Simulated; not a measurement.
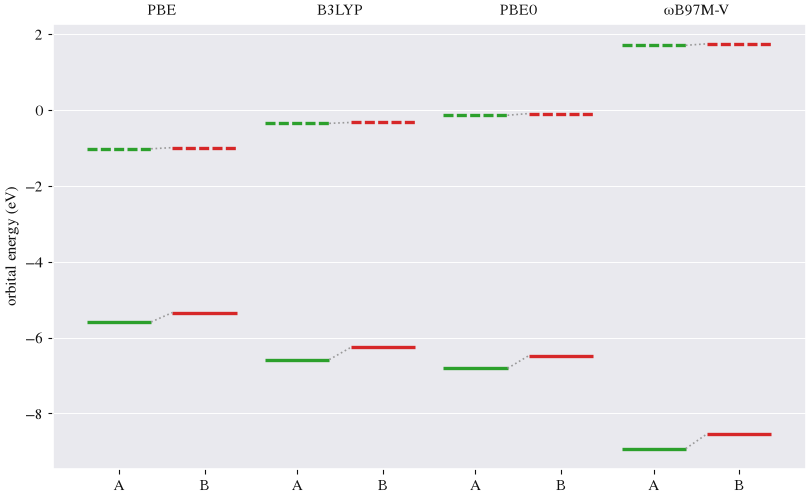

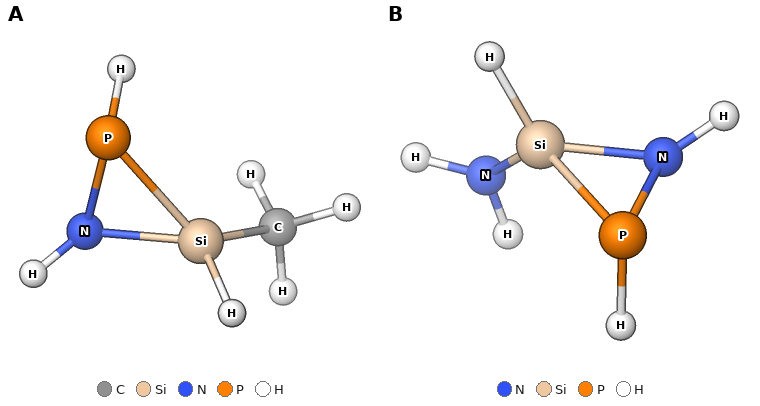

One change: A, CH₆NPSi (SMILES C[Si@@H]1NP1), becomes B, SiPN₂H₅ (SMILES N[Si@@H]1NP1). CH₃ on Si is replaced by NH₂. HOMO (solid) and LUMO (dashed) computed in def2-TZVPP at PBE0-D4/def2-TZVP geometries, both minima by their frequencies, gas phase. Empty levels above zero depend strongly on the basis.

**What does the change do to HOMO and LUMO?**

PBE: the HOMO rises by 0.25 eV, the LUMO rises by 0.03 eV, and the separation goes from 4.56 to 4.34 eV. B3LYP: the HOMO rises by 0.32 eV, the LUMO rises by 0.02 eV, and the separation goes from 6.22 to 5.93 eV. PBE0: the HOMO rises by 0.34 eV, the LUMO rises by 0.05 eV, and the separation goes from 6.67 to 6.38 eV. ωB97M-V: the HOMO rises by 0.39 eV, the LUMO rises by 0.04 eV, and the separation goes from 10.63 to 10.28 eV.

**Do the functionals agree on the effect?**

They agree on the direction for both levels; the HOMO shift lies between 0.25 and 0.39 eV and the LUMO shift between 0.02 and 0.05 eV, while the separations themselves differ by up to 6.1 eV between functionals.
